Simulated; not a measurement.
# Bond angles in amorphous 71HfO₂–29Al₂O₃ (mol %)

Amorphous 71HfO₂–29Al₂O₃ (mol %) at 6.66 g/cm³. The cell comes from a melt at 5000 K, run with the pair potential of Pedone and co-workers (2006) and cooled to 300 K at 50 K/ps; then Hf took the place of Zr. After that cell and atoms were relaxed with PBE, which took the density from 6.55 to 6.66 g/cm³.

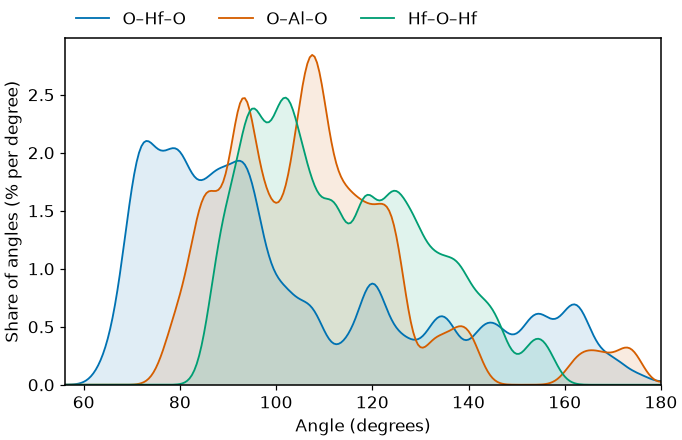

The O–Hf–O angles average 103.0° with a standard deviation of 29.4°; 13 of the 17 Hf atoms have six neighbours and 4 seven, counted to 2.7 Å. The O–Al–O angles average 108.2° with a standard deviation of 19.9°; 9 of the 14 Al atoms have four neighbours and 5 five, counted to 2.4 Å. The Hf–O–Hf angles average 113.6° with a standard deviation of 17.6°. The curves are smoothed by 2.5°.

Values given without a source come from calculations.

Cost of the run (cell relaxation, PBE, Hf17Al14O55, 86 atoms, k-mesh 1×1×1, cutoff 420 eV): 3.4 min of wall time on 4 threads of Arm Neoverse V1, shared host.
